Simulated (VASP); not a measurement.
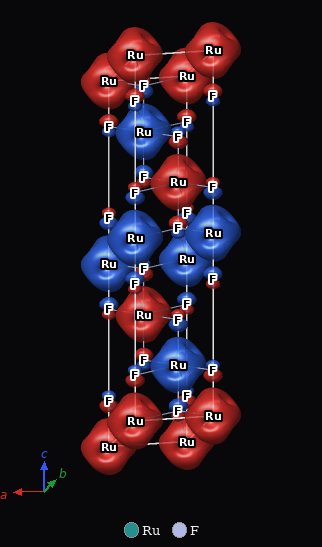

RuF2. Isosurfaces of the spin density (up minus down) at +0.05 (red) and −0.05 e/Å³ (blue), seen at an oblique angle. Sticks mark near contacts.

Space group Fm-3m; a generated structure, not necessarily the stable one; built by placing these elements on a known structure type; not relaxed (largest force 0.9 eV/Å); computed pressure about 51 GPa in this cell; spin-polarised.

Level of theory: VASP Kohn-Sham DFT of a periodic cell, LDA, DFT+U, VASP PAW LDA potentials, recommended (VASP 6.6.1).

```
Ru F
1.0
     2.40874    0.00000    2.40874
    -2.40874    2.40874    0.00000
    -9.63498   -9.63498    9.63498
Ru F
6 12
Direct
  0.00000 0.00000 0.00000
  0.66667 0.33333 0.33333
  0.33333 0.66667 0.66667
  0.33333 0.66667 0.16667
  0.00000 0.00000 0.50000
  0.66667 0.33333 0.83333
  0.33333 0.66667 0.29167
  0.00000 0.00000 0.62500
  0.66667 0.33333 0.95833
  0.00000 0.00000 0.12500
  0.66667 0.33333 0.45833
  0.33333 0.66667 0.79167
  0.66667 0.33333 0.20833
  0.33333 0.66667 0.54167
  0.00000 0.00000 0.87500
  0.33333 0.66667 0.04167
  0.00000 0.00000 0.37500
  0.66667 0.33333 0.70833
```

Where is the spin, and how is it ordered?

The spin density sits on Ru: +1.7 μB (×3) and −1.7 μB (×3) in one cell of 18 atoms: antiferromagnetic in this solution, which needn't be the ground state, with some nearest magnetic neighbours parallel and some opposed. The cell of the calculation (6 atoms) carries 0.0 μB of net spin moment.

Time and hardware: the LDA+U single point behind this (6 atoms in its input) took 4.6 min on one MPI rank of Intel Xeon Platinum 8259CL (Skylake/Cascade Lake). The command was `mpirun -np 1 vasp_std > vasp.out`. The host was shared with other jobs.
